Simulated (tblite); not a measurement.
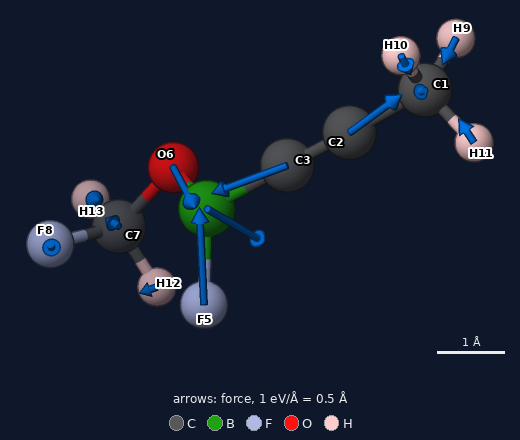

Starting geometry of C₄H₅BF₂O with the computed forces as blue arrows. The picture is a ball-and-stick view, seen from a free direction.

These are results of tblite 0.8.0, GFN2-xTB geometry optimisation, gas phase, not measurements. 

What follows when this structure is relaxed?

It isn't relaxed: the largest force vector, on the B atom, is 3.27 eV/Å. The final displacements have little in common with the starting forces (cosine between the two patterns 0.27). An H atom moves most after the best rigid fit: 0.56 Å. By element the largest moves are H 0.56 Å, F 0.55 Å, B 0.50 Å, O 0.30 Å, C 0.27 Å. Among the contacts that change: B–O 1.481 → 1.349 Å, B–F 1.457 → 1.339 Å, B–C 1.562 → 1.512 Å, C–C 1.480 → 1.441 Å. Among the angles between lasting bonds that change: B–O–C 108.8° → 124.2°, F–B–O 113.0° → 119.1°, O–C–H 108.4° → 113.0°. Among other motions, groups turn about C–O by about 35°. Over 77 geometry steps the energy falls by 1.036 eV.

Cost: the GFN2-xTB geometry optimisation behind this (13 atoms in its input) took 0.6 s on one thread of Arm Neoverse N1, with a peak memory of 0.18 GiB. The host was shared with other jobs, which can slow a run.
